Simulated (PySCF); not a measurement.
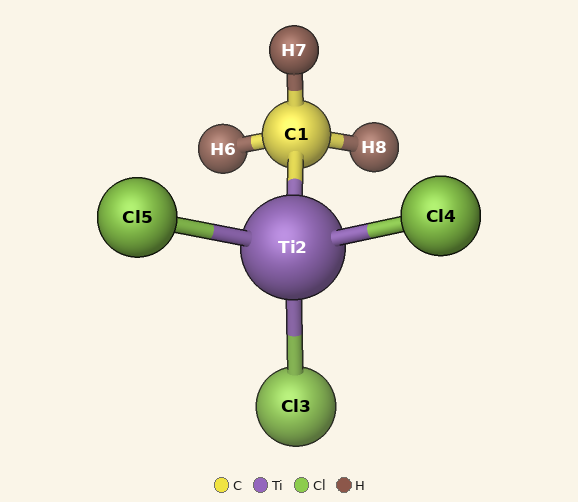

Charge 0, singlet. The geometry was computed by an optimisation with PBE0-D3(BJ)/def2-SVP. No frequency run is at hand to confirm it as a minimum. Method: delta-SCF UKS SCAN, pcX-2 on the ionised atom, pcseg-1 elsewhere, spin-free X2C (PySCF 2.14.0).

Give the core-electron binding energies (to vacuum; p and d levels without spin–orbit splitting) of C1 1s, Cl3 1s, Cl3 2p.

```tsv
atom	level	binding energy (eV)
C1	1s	290.3
Cl3	1s	2828.5
Cl3	2p	206.4
```

The PySCF run behind this (8 atoms in its input) took 49 s of wall time on one thread of Arm Neoverse N1, with a peak memory of 0.42 GiB. The host was shared, so the time is rough.
